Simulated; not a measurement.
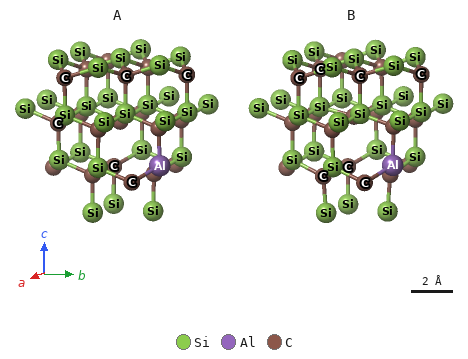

Two geometries of a defect cell of composition Si₄₆AlC₄₈ (cell charge +2), drawn at one scale. One is the start of a relaxation, the other its converged end. A ball-and-stick model of the atoms within 5.0 Å of the atom that moves most (axes of the cell of the calculation (origin shifted)), seen slightly off an axis.

These are results of DFT, PBEsol, PAW, plane waves, not measurements. (plane-wave cutoff 420 eV; k-point mesh 1 × 1 × 1; mesh shifted by (0.25, 0.25, 0.25); collinear spin; atoms relaxed in a fixed cell; force threshold 0.03 eV/Å; at most 80 steps)

Q: Which geometry has the lower energy?

A: Structure B is the relaxed one. The energy falls by 2.304 eV per cell of the calculation in 5 geometry steps. Largest force component: 2.2 eV/Å at the start, 0.018 eV/Å at the end. The largest move is that of a C atom, 0.25 Å along +c. Largest moves by element: C 0.25 Å, Si 0.08 Å, Al 0.06 Å. The cell doesn't change. Near-neighbour distances that change, for instance: Al–C 1.888 → 1.956 Å, C–Si 1.824 → 1.891 Å, C–Si 1.923 → 1.859 Å, C–Si 1.900 → 1.837 Å. Bond angles that change, for instance: C–Si–C 110.9° → 100.4°, C–Si–C 110.1° → 100.9°, Si–C–Si 107.0° → 116.0°. The program noted that the starting moments weren't kept.

Limits of the set-up: the cell is charged, on a uniform background, and energies carry no finite-size correction.

Cost: the PBEsol relaxation behind this (95 atoms in its input) took 3.2 min (wall time) on 7 threads of Arm Neoverse V2. The host was shared with other jobs. The program was a development build.
